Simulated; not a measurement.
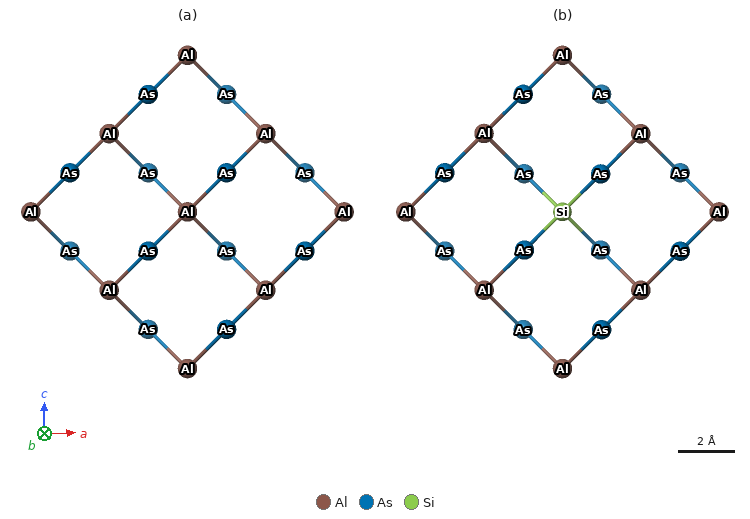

Left: perfect AlAs. Right: the same region with one point defect, after relaxing the atoms in a supercell of 64 sites. A ball-and-stick model of the atoms within 6.0 Å of one point, in a slice 5.0 Å thick across the line of sight, seen along the b axis.

Level of theory: DFT, PBEsol, PAW, plane waves. Settings: plane-wave cutoff 420 eV; k-point mesh 1 × 1 × 1; mesh shifted by (0.25, 0.25, 0.25); no spin polarisation. Fermi-Dirac smearing of 0.01 eV. A uniform background neutralises the charged cell. The axes drawn are those of the host's conventional cell.

### Which defect is it?

An aluminium atom is replaced by silicon.

The charge state of the cell is +1.

### What does the relaxation do around it?

In the host the Al atom has 4 As at 2.46 Å; the Si atom ends with 4 As at 2.39 to 2.40 Å. Of the host's atoms, an arsenic atom moves furthest from its site, by 0.07 Å.

Limits of the set-up: the cell is charged, on a uniform background, and energies carry no finite-size correction.

The PBEsol relaxation behind this (64 atoms in its input) needed 5.3 s (wall time) on one NVIDIA GB300 GPU, with 8 threads of Arm Neoverse V2. The machine was shared with other jobs. The program was a development build.
